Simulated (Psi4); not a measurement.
Single-point calculation, with input and output: B2H4F (charge −1)

System: B2H4F, charge −1, SMILES B[BH2-]F.
Method: M06-2X/aug-cc-pVDZ, RKS (Psi4 1.11).

The geometry comes from this level: GFN2-xTB.

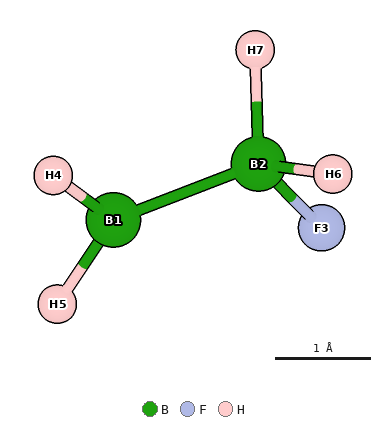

The structure as given in the input (ball-and-stick view, seen at a tilt; atoms are numbered from 1 in the order of the input). Bond lengths as drawn: B–B 1.68 Å, B–F 1.48 Å and B–H 1.19 to 1.24 Å.

**The input (b2fh4.in)**
```
memory 1600 MB

molecule m {
  -1 1
  B     -1.05350342    -1.03383137    -1.14630787
  B      0.69704438     0.74120728     0.82157733
  F      3.46520969     0.41022175     0.56502811
  H     -3.31250092    -0.92262099    -1.11289751
  H     -0.31273078    -2.50222416    -2.69159361
  H      0.21163043     0.28419591     3.06014690
  H      0.30483172     3.02307047     0.50406555
  units bohr
  symmetry c1
}

set {
  puream               true
  scf_type             cd
  dft_radial_points    99
  dft_spherical_points 590
  cholesky_tolerance   1e-05
}

E, wfn = energy('m06-2x/aug-cc-pVDZ', return_wfn=True)
print_variables()
```

Launched with:
```bash
psi4 -n 1 b2fh4.in b2fh4.out
```

**The program's output**
```
Psi4 1.11 release

   => Loading Basis Set <=

    Name: AUG-CC-PVDZ
    Role: ORBITAL
    Keyword: BASIS

         ---------------------------------------------------------
                                   SCF
                              RKS Reference
                        1 Threads,   1525 MiB Core
         ---------------------------------------------------------

  ==> Geometry <==

    Molecular point group: c1
    Full point group: C1

    Geometry (in Bohr), charge = -1, multiplicity = 1:

       Center              X                  Y                   Z               Mass
    ------------   -----------------  -----------------  -----------------  -----------------
         B           -2.358235679840    -1.132691260768    -1.299863345957    11.009305360000
         B           -0.607687879840     0.642347389232     0.668021854043    11.009305360000
         F            2.160477430160     0.311361859232     0.411472634043    18.998403162730
         H           -4.617233179840    -1.021480880768    -1.266452985957     1.007825032230
         H           -1.617463039840    -2.601084050768    -2.845149085957     1.007825032230
         H           -1.093101829840     0.185336019232     2.906591424043     1.007825032230
         H           -0.999900539840     2.924210579232     0.350510074043     1.007825032230

  Running in c1 symmetry.

  Rotational constants: A =      1.24951  B =      0.27193  C =      0.23570 [cm^-1]
  Rotational constants: A =  37459.47245  B =   8152.30262  C =   7066.24927 [MHz]
  Nuclear repulsion =   54.246339671864021

  Charge       = -1
  Multiplicity = 1
  Electrons    = 24
  Nalpha       = 12
  Nbeta        = 12

  ==> Algorithm <==

  SCF Algorithm Type is CD.
  DIIS enabled.
  MOM disabled.
  Fractional occupation disabled.
  Guess Type is SAD.
  Energy threshold   = 1.00e-06
  Density threshold  = 1.00e-06
  Integral threshold = 1.00e-12

  ==> Primary Basis <==

  Basis Set: AUG-CC-PVDZ
    Blend: AUG-CC-PVDZ
    Number of shells: 47
    Number of basis functions: 105
    Number of Cartesian functions: 111
    Spherical Harmonics?: true
    Max angular momentum: 2

  ==> DFT Potential <==

   => LibXC <=

    Version 7.1.2

   => Composite Functional: M06-2X <=

    Deriv               =              1
    GGA                 =           TRUE
    Meta                =           TRUE

    Exchange Hybrid     =           TRUE
    MP2 Hybrid          =          FALSE

   => Exchange Functionals <=

    1.0000   XC_HYB_MGGA_X_M06_2X

   => Exact (HF) Exchange <=

    0.5400               HF

   => Correlation Functionals <=

    1.0000   XC_MGGA_C_M06_2X

   => LibXC Density Thresholds  <==

    XC_MGGA_C_M06_2X:  1.00E-12
    XC_HYB_MGGA_X_M06_2X:  1.00E-15

   => Molecular Quadrature <=

    Radial Scheme          =       TREUTLER
    Pruning Scheme         =           NONE
    Nuclear Scheme         =       TREUTLER

    Blocking Scheme        =         OCTREE
    BS radius alpha        =              1
    Pruning alpha          =              1
    Radial Points          =             99
    Spherical Points       =            590
    Total Points           =         394135
    Total Blocks           =           2877
    Max Points             =            256
    Max Functions          =            105
    Weights Tolerance      =       1.00E-15

  ==> Integral Setup <==

RuntimeError:
Fatal Error: Disk algorithm for CD JK not implemented.

Printing out the relevant lines from the Psithon --> Python processed input file:
    core.set_global_option("PUREAM", "true")
    core.set_global_option("SCF_TYPE", "cd")
    core.set_global_option("DFT_RADIAL_POINTS", 99)
    core.set_global_option("DFT_SPHERICAL_POINTS", 590)
    core.set_global_option("CHOLESKY_TOLERANCE", 1e-05)
--> E, wfn = energy('m06-2x/aug-cc-pVDZ', return_wfn=True)
    print_variables()

!----------------------------------------------------------------------------------!
!                                                                                  !
! Fatal Error: Disk algorithm for CD JK not implemented.                           !
!                                                                                  !
!----------------------------------------------------------------------------------!

    Psi4 run time: 0:00:00.56
```

**Outcome**

| quantity | value |
| --- | --- |
| outcome | refused by the program |
| hardware | 1 thread of Intel Xeon (Sapphire Rapids), 64 GiB of memory available, shared host |

The program refused the input: “Fatal Error: Disk algorithm for CD JK not implemented.”

Time and hardware: the Psi4 run behind this (7 atoms in its input) lasted 1.5 s of wall time on one thread of Intel Xeon Platinum 8488C (Sapphire Rapids). The machine was shared with other jobs, which can slow a run.
